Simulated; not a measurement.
# Molecular dynamics of CO (part 2 of 2)

CO (disordered cell, 16 atoms in the cell); DFT PBE-D3(BJ), scalar-relativistic, plane waves, PAW, no spin polarisation; cutoff 420 eV, 1×1×1 k-mesh, Fermi–Dirac smearing of 0.05 eV. It belongs to a series of runs on one base structure; here: dynamics from the start.

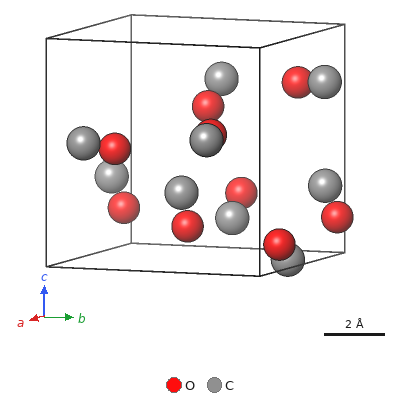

*The geometry at step 150 of the log (spheres-only view of the cell of the calculation, seen slightly off an axis).*

**Trajectory as extended XYZ (Å, eV, eV/Å), 13 of the 301 frames kept, from step=0 to step=300**
```
16
Lattice="7.7418 0.0000 0.0000 0.0000 7.7418 0.0000 0.0000 0.0000 7.7418" Properties=species:S:1:pos:R:3:forces:R:3 step=0 time_fs=0.0 energy=-6533.70842 temperature=1406.2
O     1.1578    0.3283    1.9659    0.0300   0.0410  -0.0155
C     1.7183    1.2799    1.7024   -0.0279  -0.0410   0.0226
O     0.9998    6.7678    6.4777   -0.0902   0.0293  -0.0336
C    -0.0682    7.0557    6.2196    0.0934  -0.0182   0.0267
O     4.2249    6.9566   -0.4281    0.0522   0.0308   0.1600
C     4.6469    7.1816    0.6026   -0.0495  -0.0290  -0.1582
O     1.0657    4.9268    2.8436   -0.0785  -0.0417  -0.0838
C     0.3313    4.5932    2.0440    0.0833   0.0324   0.0900
O     4.7319    3.2955    1.3363    0.0266   0.0116  -0.1157
C     5.0561    3.3508    0.2490   -0.0210  -0.0134   0.1007
O     5.1753    1.4405    4.2683    0.2608   0.0281  -0.0672
C     6.2541    1.5384    3.9202   -0.2817  -0.0223   0.0700
O     4.1301    5.5565    4.1477    0.1922  -0.0584   0.0125
C     5.2197    5.2367    4.1952   -0.1942   0.0617  -0.0075
O     1.9677    3.6611    6.7284   -0.1192  -0.1137  -0.2336
C     1.4734    3.1611    5.8338    0.1237   0.1029   0.2325
16
Lattice="7.7418 0.0000 0.0000 0.0000 7.7418 0.0000 0.0000 0.0000 7.7418" Properties=species:S:1:pos:R:3:forces:R:3 step=25 time_fs=25.0 energy=-6533.26709 temperature=951.8
O     1.1600    0.4589    1.9464    3.4008   3.1296   0.6171
C     2.0202    1.2572    2.1020   -3.4227  -3.1576  -0.6089
O     0.8096    6.7239    6.4673    2.2489  -1.1891   0.0455
C    -0.1814    7.2332    6.4649   -2.1956   1.1837  -0.1296
O     3.8750    6.8049   -0.2876    2.8416   0.9590   1.3768
C     4.8702    7.1353    0.2277   -2.8955  -0.9285  -1.2970
O     1.0035    4.8348    2.7059   -1.6207  -1.2337  -0.9669
C     0.1823    4.1960    2.2014    1.6561   1.2683   0.9722
O     4.7078    3.3475    1.3448   -0.0612  -0.0295   0.0804
C     4.9570    3.5904    0.2654    0.0922  -0.0123  -0.0957
O     5.1559    1.4444    4.4010    4.3230   1.1302  -0.5161
C     6.2928    1.7398    4.2611   -4.3715  -1.1387   0.4871
O     4.0238    5.4909    3.9073   -0.5542   0.0407  -0.0655
C     5.1438    5.4238    4.0409    0.5598  -0.0218   0.0883
O     2.3145    3.6898    6.2882    1.4915   1.2172   1.1714
C     1.5635    3.0968    5.7128   -1.4925  -1.2176  -1.1592
16
Lattice="7.7418 0.0000 0.0000 0.0000 7.7418 0.0000 0.0000 0.0000 7.7418" Properties=species:S:1:pos:R:3:forces:R:3 step=50 time_fs=50.0 energy=-6533.09273 temperature=1715.5
O     1.1053    0.6150    1.7524   -1.0804  -0.1956  -0.3745
C     2.1530    0.7954    2.1213    1.0542   0.1842   0.4157
O     0.7791    6.5738    6.3256   -4.7038   3.4994   0.2391
C    -0.1761    7.3004    6.3685    4.7713  -3.5102  -0.2743
O     3.6609    6.7783   -0.1509   -1.8587   0.0991  -0.3683
C     4.7644    6.8281    0.0302    1.8064   0.0808   0.3865
O     0.9182    4.5291    2.5225    2.8770   1.9846   2.1479
C     0.1460    3.9966    1.9421   -2.8521  -1.9471  -2.1595
O     4.5896    3.1850    1.2452   -0.0484  -0.0273   0.0271
C     4.4258    3.8530    0.3421    0.1747  -0.1893   0.0921
O     5.2558    1.2825    4.4882   -4.7761  -2.5615  -0.1108
C     6.2196    1.8010    4.5125    4.6611   2.5809   0.0371
O     4.1114    5.2837    4.0554   -0.1242   0.0319  -0.0368
C     5.2394    5.3300    3.9553    0.1570   0.0316   0.0101
O     2.4757    3.6472    5.8845    0.1264   0.1492   0.0850
C     1.6257    3.0471    5.4377   -0.1845  -0.2105  -0.1165
16
Lattice="7.7418 0.0000 0.0000 0.0000 7.7418 0.0000 0.0000 0.0000 7.7418" Properties=species:S:1:pos:R:3:forces:R:3 step=75 time_fs=75.0 energy=-6532.89179 temperature=1793.2
O     1.1316    0.7016    1.5461    4.7736  -1.7746   3.8453
C     2.0408    0.3618    2.2667   -4.9331   1.8846  -3.6031
O     0.6822    6.5466    6.0364    2.5802  -3.0737  -1.4968
C     0.0233    7.3397    6.4260   -2.5612   3.0490   1.5099
O     3.5330    6.9852    0.3616    2.3746  -0.8848  -1.1629
C     4.5194    6.5102   -0.0285   -2.1818   1.2425   0.7916
O     0.7768    4.4265    2.5164    0.0677   0.0442   0.0525
C     0.3103    3.9361    1.6062   -0.0622  -0.0048  -0.0769
O     4.4153    3.0671    0.9610    0.8107  -2.0827  -0.0345
C     4.0275    4.1148    0.9575   -0.8276   1.5644   0.1548
O     5.1734    1.0026    4.3848    2.8837   1.5259   0.4751
C     6.1987    1.5417    4.5438   -2.9702  -1.5265  -0.5495
O     4.2806    5.1164    4.2755    2.0937   0.4502  -0.7613
C     5.3564    5.3018    3.8989   -1.9910  -0.3192   0.7032
O     2.4483    3.5796    5.6070    0.6010   0.1002   0.1992
C     1.3777    3.2439    5.4778   -0.6580  -0.1947  -0.0467
16
Lattice="7.7418 0.0000 0.0000 0.0000 7.7418 0.0000 0.0000 0.0000 7.7418" Properties=species:S:1:pos:R:3:forces:R:3 step=100 time_fs=100.0 energy=-6532.91255 temperature=1755.0
O     1.3953    0.6566    1.5281   -1.9622   5.1762  -5.2391
C     1.6647   -0.0738    2.2776    1.7502  -5.0817   5.4022
O     0.7958    6.5576    5.8814   -1.4611   2.1461   0.7475
C     0.1495    7.4638    6.2146    1.4888  -2.1801  -0.6599
O     3.8787    7.0928    0.7026   -0.0854   1.3187   1.4522
C     4.0318    6.4008   -0.1622    0.3178  -1.2202  -1.6375
O     0.5393    4.4143    2.4048    0.3346  -0.5105  -1.2140
C     0.8266    4.0041    1.3733   -0.3101   0.5123   1.2379
O     4.2498    3.1542    0.7981   -0.5271   1.4784   1.4903
C     3.9482    3.9735    1.5569    0.4995  -1.7806  -1.7191
O     5.0307    0.9914    4.1505   -2.9111  -0.3970  -0.2038
C     6.1282    1.1430    4.2443    2.8773   0.4619   0.0998
O     4.5576    5.0542    4.2415   -4.7639  -0.2528   2.0879
C     5.5737    5.1254    3.8418    4.8172   0.4172  -1.8101
O     2.1919    3.5919    5.2388    2.1715   0.5595  -1.3056
C     1.2677    3.3321    5.8038   -2.2361  -0.6474   1.2714
16
Lattice="7.7418 0.0000 0.0000 0.0000 7.7418 0.0000 0.0000 0.0000 7.7418" Properties=species:S:1:pos:R:3:forces:R:3 step=125 time_fs=125.0 energy=-6532.56794 temperature=1465.8
O     1.6305    0.5242    1.3609   -0.1664  -1.2528   1.9746
C     1.6089   -0.1553    2.2978   -0.0265   1.4148  -1.7912
O     0.9917    6.4744    5.7936   -1.1707   4.5195   1.3745
C     0.7199    7.5732    6.1452    1.0858  -4.4476  -1.4318
O     4.2196    7.0893    0.7313   -1.1696  -1.1344  -2.2544
C     3.6711    6.6380   -0.1893    1.4919   1.0465   2.1662
O     0.5926    4.4055    2.2688   -2.9764   1.0958   4.6555
C     1.1579    4.1816    1.3612    2.7516  -1.0499  -4.6252
O     4.0203    3.4200    1.0259    0.2496   0.0208   0.2398
C     3.9116    3.7139    2.1203   -0.2207  -0.4332  -0.7985
O     5.0639    1.2923    3.9257    1.7383  -0.5367   0.3833
C     6.1459    0.9672    4.1532   -1.7573   0.5248  -0.4203
O     4.7068    4.9451    4.3194    4.1276   0.4185  -0.3434
C     5.8590    4.9860    4.0966   -3.8910  -0.0501   0.9413
O     2.0617    3.5544    5.1273   -3.7672  -0.3626   3.8822
C     1.2250    3.4865    5.9770    3.7010   0.2264  -3.9526
16
Lattice="7.7418 0.0000 0.0000 0.0000 7.7418 0.0000 0.0000 0.0000 7.7418" Properties=species:S:1:pos:R:3:forces:R:3 step=150 time_fs=150.0 energy=-6532.10836 temperature=1176.3
O     1.7674    0.4309    1.4030   -0.8568  -0.7840   2.6512
C     1.5868   -0.0831    2.4277    0.2783   1.1512  -2.1468
O     1.1518    6.4988    5.8405   -1.5303  -6.7672  -0.5866
C     1.3686    7.5572    5.9189    1.2966   7.0388   0.3772
O     4.3739    7.1115    0.6993    6.0199   0.3733   4.0524
C     3.4776    7.0606    0.0920   -5.1848  -0.7412  -4.3428
O     0.5166    4.1955    1.9282    2.9308  -0.0086  -2.3966
C     1.4179    4.2224    1.1727   -3.8434   0.3003   2.3049
O     3.8194    3.5577    1.1149    1.0425  -0.6125   2.8861
C     3.9471    3.3908    2.2604   -0.3665   0.2973  -3.1775
O     5.2885    1.5050    3.8081    2.4611  -2.5478   0.8267
C     6.0953    0.6927    4.0452   -2.3245   2.3812  -0.6937
O     4.8780    4.8228    4.3749    0.3137   0.2721   0.2271
C     5.9778    5.1081    4.3221   -0.1617  -0.0737   0.0566
O     2.0183    3.5859    4.9968   -2.4574   0.5630   2.7321
C     1.2414    3.7645    5.8576    2.3826  -0.8422  -2.7704
16
Lattice="7.7418 0.0000 0.0000 0.0000 7.7418 0.0000 0.0000 0.0000 7.7418" Properties=species:S:1:pos:R:3:forces:R:3 step=175 time_fs=175.0 energy=-6531.97940 temperature=1313.5
O     1.6766    0.4117    1.6339   -0.1442   0.1358   0.0122
C     1.4896    0.0017    2.6759    0.0135  -0.0439   0.0827
O     1.1403    6.6837    5.8990    2.0245   3.7698   0.3828
C     1.7545    7.6894    6.0121   -2.6416  -3.3530  -0.9005
O     4.4785    7.0787    0.5260   -5.4262   0.1810  -3.5451
C     3.4549    7.0872   -0.1235    6.2110  -0.4997   3.9960
O     0.5111    3.8931    1.6013   -5.4608  -3.4656   5.1048
C     1.2222    4.3405    0.9269    5.1073   3.6212  -5.1018
O     3.8633    3.6893    1.2268    0.3706   0.4862  -0.7438
C     3.7807    3.0494    2.1511   -0.1189  -0.4657   0.6530
O     5.2474    1.2619    3.7950   -3.7870   3.5108   0.7012
C     6.0436    0.5185    3.6895    3.8968  -3.5466  -0.5794
O     5.1175    5.1114    4.5104   -2.3856  -0.2930   0.4647
C     6.2088    5.2529    4.3215    2.3768   0.1964  -0.4642
O     2.0411    3.7976    4.9347    7.1736  -0.9046  -5.7445
C     1.2098    3.9097    5.6013   -7.2098   0.6707   5.6820
16
Lattice="7.7418 0.0000 0.0000 0.0000 7.7418 0.0000 0.0000 0.0000 7.7418" Properties=species:S:1:pos:R:3:forces:R:3 step=200 time_fs=200.0 energy=-6532.70166 temperature=1338.9
O     1.6998    0.4166    1.8572   -0.5368  -1.8607   3.7407
C     1.5549   -0.1078    2.9027    0.5354   1.8551  -3.8538
O     1.0886    7.0211    6.1203    1.2731   1.6139  -0.1557
C     1.8375    7.8969    6.0178   -1.5764  -1.4677   0.1406
O     4.5597    7.2563    0.4742    2.3415   1.1764   4.0962
C     4.0290    7.0011   -0.4533   -2.1002  -1.2576  -3.9172
O     0.5446    3.7077    1.5039    1.2918   2.8009  -2.1163
C     0.9653    4.5846    0.8480   -1.4316  -2.7766   2.1391
O     3.9501    3.8010    1.2593   -0.1445  -0.7909   0.8952
C     3.7184    3.0588    2.1030    0.1763   0.9186  -0.9822
O     5.0774    1.0849    3.6501    4.1069  -3.9034  -0.9375
C     5.9347    0.2827    3.4196   -3.9654   4.0093   0.9492
O     5.2448    5.6025    4.8633    2.0285  -1.0129  -1.0788
C     6.1920    5.2110    4.3199   -2.0871   0.7705   1.0372
O     2.1412    3.8356    5.1207   -4.5918   0.3083   1.0416
C     0.9918    3.9019    5.4006    4.6800  -0.3830  -0.9982
16
Lattice="7.7418 0.0000 0.0000 0.0000 7.7418 0.0000 0.0000 0.0000 7.7418" Properties=species:S:1:pos:R:3:forces:R:3 step=225 time_fs=225.0 energy=-6532.70922 temperature=1415.5
O     1.7837    0.4939    2.0243    1.7212   4.0553  -5.7815
C     1.5255   -0.1069    2.8868   -1.7196  -4.1089   5.6746
O     1.3026    7.2957    6.4088    0.2319   0.8213  -0.5572
C     1.5768    8.2206    5.7917   -0.2650  -0.8125   0.6441
O     4.8236    7.4010    0.4676   -0.4333  -0.7683  -3.3618
C     4.6525    7.1634   -0.6663    0.0590   1.1912   3.9043
O     0.6488    3.6863    1.3104    0.1029  -0.7210   0.2672
C     0.4496    4.7286    0.9253   -0.1742   0.7272  -0.2386
O     4.0784    3.8550    1.3439    0.6799   1.0099  -1.7912
C     3.7388    3.3249    2.2678   -0.6845  -0.9522   1.7443
O     5.1587    1.0074    3.7622   -4.7526   5.7122   3.8176
C     5.7699    0.2673    3.2759    4.8417  -5.5272  -3.8434
O     5.5698    5.8797    5.1193    0.2770  -0.0774  -0.0336
C     5.7597    5.0557    4.3685    0.0158  -0.5685  -0.4624
O     1.9839    3.8385    5.3624    4.0158  -0.7298   0.4995
C     0.9099    4.0467    5.2257   -3.9161   0.7487  -0.4820
16
Lattice="7.7418 0.0000 0.0000 0.0000 7.7418 0.0000 0.0000 0.0000 7.7418" Properties=species:S:1:pos:R:3:forces:R:3 step=250 time_fs=250.0 energy=-6532.70387 temperature=1785.9
O     1.8373    0.8235    1.9447   -0.9434  -4.1362   2.7402
C     1.6158   -0.1462    2.5948    0.9417   4.1152  -2.7329
O     1.3612    7.6940    6.6086    0.1758  -1.1621   1.1712
C     1.2535    8.4803    5.8164   -0.2044   1.0268  -1.1824
O     5.0606    7.1879    0.2776    0.0165   0.1768  -2.3003
C     5.0823    7.3441   -0.8686   -0.2756   0.1015   2.6735
O     0.7259    3.8668    1.1831   -1.2209   2.2028  -0.5791
C     0.1834    4.8571    0.9179    1.1953  -2.1882   0.5899
O     4.4956    3.7598    1.3758   -0.5252  -0.2724   0.8190
C     3.9080    3.4799    2.3193    0.4014   0.1937  -0.9805
O     5.1854    0.8339    4.1189    2.0626  -2.3283  -5.3112
C     5.6040    0.3445    3.1026   -2.0227   2.5770   5.2658
O     5.9220    5.7652    5.0561   -1.4690  -3.1048  -2.9948
C     5.4501    5.0127    4.2826    1.7654   2.7086   2.8574
O     1.8549    3.7883    5.6438   -2.7738   0.9510  -2.2522
C     0.9670    4.0559    4.9276    2.8762  -0.8615   2.2161
16
Lattice="7.7418 0.0000 0.0000 0.0000 7.7418 0.0000 0.0000 0.0000 7.7418" Properties=species:S:1:pos:R:3:forces:R:3 step=275 time_fs=275.0 energy=-6532.97221 temperature=1315.4
O     1.6794    0.9021    1.8870   -0.4354   2.1050  -1.2301
C     1.8783   -0.0061    2.5009    0.4551  -2.0702   1.4423
O     1.2335    8.0373    7.0148   -0.5826   1.0053  -2.1426
C     0.9354    8.5545    6.0237    0.5522  -1.1280   1.9190
O     5.3331    6.9463    0.1806   -0.3937  -1.2734   2.2139
C     5.4615    7.4557   -0.8007    0.3177   1.2536  -2.1281
O     0.7652    4.2337    1.1011    1.9404  -3.3547   2.0112
C     0.2719    5.0787    0.5962   -1.9200   3.3093  -1.9647
O     4.9173    3.6263    1.5726   -4.3591  -0.6020   3.8222
C     4.0216    3.5006    2.3665    4.2586   0.5067  -4.0306
O     5.2439    0.7498    4.0654    0.2468  -0.3356  -1.3994
C     5.4831    0.4039    2.9976   -0.2297   0.4605   1.3948
O     6.1421    5.2782    4.8847    2.4295   0.6442   1.1335
C     5.1605    5.0112    4.4357   -2.4296  -0.5738  -0.9594
O     1.7564    3.7152    5.6548    0.6248  -0.2748   0.8160
C     1.1337    4.0950    4.7964   -0.4750   0.3280  -0.8980
16
Lattice="7.7418 0.0000 0.0000 0.0000 7.7418 0.0000 0.0000 0.0000 7.7418" Properties=species:S:1:pos:R:3:forces:R:3 step=300 time_fs=300.0 energy=-6532.40709 temperature=1388.3
O     1.3553    0.8893    1.7782    1.6521  -1.2601   2.5122
C     2.0396    0.2702    2.4821   -1.5737   1.4119  -1.5709
O     1.0576    8.2586    7.2221    2.0751  -1.6461   7.0504
C     0.7936    8.4561    6.1977   -2.0409   1.5361  -8.0429
O     5.4625    6.6328   -0.0373    1.0542   5.1127  -2.2638
C     5.7550    7.6939   -0.5037   -1.6079  -4.9216   2.2167
O     0.6474    4.6176    1.0500   -1.0536   1.4891  -1.1757
C     0.1148    5.4230    0.4141    1.4313  -1.7858   1.2594
O     4.9443    3.6268    1.7720    5.0344   1.1057  -4.0355
C     4.1011    3.4425    2.4341   -5.1129  -1.1771   3.7766
O     5.0870    0.8017    3.9815   -1.4167   1.4422   3.3359
C     5.4996    0.3914    3.0432    1.4886  -1.4550  -3.2628
O     6.0965    5.0334    4.8116   -2.4241   0.0870  -0.5939
C     4.9774    5.0837    4.5143    2.4195   0.0303   0.8191
O     1.8168    3.5740    5.3292    1.0612  -1.1321   1.5965
C     1.2843    4.1634    4.5436   -0.9866   1.1628  -1.6214
```

The run was set up as follows.

**The input**
```yaml
crystal:
  lattice:
    - [7.741753, 0.0, 0.0]
    - [0.0, 7.741753, 0.0]
    - [0.0, 0.0, 7.741753]
  atoms:
    - { symbol: O, position: [0.14955826, 0.04240376, 0.25393156] }
    - { symbol: C, position: [0.22195202, 0.16532199, 0.21989951] }
    - { symbol: O, position: [0.12914788, 0.87419022, 0.83671855] }
    - { symbol: C, position: [-0.00880488, 0.9113842, 0.80337952] }
    - { symbol: O, position: [0.54572717, 0.89857648, -0.05530352] }
    - { symbol: C, position: [0.60024469, 0.92765109, 0.07783825] }
    - { symbol: O, position: [0.1376577, 0.63639304, 0.36730871] }
    - { symbol: C, position: [0.04279365, 0.59329697, 0.26402341] }
    - { symbol: O, position: [0.61122373, 0.42568371, 0.17261571] }
    - { symbol: C, position: [0.65309261, 0.43282608, 0.0321626] }
    - { symbol: O, position: [0.66849036, 0.18606878, 0.55133376] }
    - { symbol: C, position: [0.80784174, 0.19871518, 0.50637727] }
    - { symbol: O, position: [0.53347746, 0.71772643, 0.53575364] }
    - { symbol: C, position: [0.67423317, 0.6764264, 0.54189624] }
    - { symbol: O, position: [0.25417337, 0.47289837, 0.86910079] }
    - { symbol: C, position: [0.19031757, 0.40832061, 0.7535543] }
basis:
  ecutwfc: 420.0
kpoints:
  mp_grid: { grid: [1, 1, 1] }
hamiltonian:
  xc: pbe
  dispersion: d3bj
scf:
  occupations: { method: fermi_dirac, width: 0.05 }
  lower_state_search: "off"
md:
  timestep: 1
  n_steps: 300
  ensemble: nvt_langevin
  temperature: 1500.0
  initial_velocities: maxwell_boltzmann
  seed: 315548
  friction: 0.02
```

Launch command:
```bash
dft run input.yaml --threads 1 --pin off --max-ram 3072MiB --backend cpu --events-out ev --progress --plain --runs-dir out
```

**Summary**

```csv
quantity,value
outcome,finished
mean temperature over the second half,1493 K
trajectory,"300 steps, 300 fs"
ensemble,nvt_langevin
temperature in the input,1500.0 K
time step,1 fs
electrons treated,80
potential energy (free energy of the electrons) (last step),−6532.4071 eV
Fermi energy (last step),−2.148 eV
largest force (length of the vector) (last step),8.439 eV/Å
hardware,"1 thread of AMD EPYC (Zen 5), 16 GiB of memory available, shared host"
wall time,4.6 min
peak memory,0.5 GiB
```

The k-point mesh may be coarse for a cell of this size, so the results may not be converged. So short a trajectory is not equilibrated. The logged temperature at the start can lie below the typed one, since it is counted over all degrees of freedom.
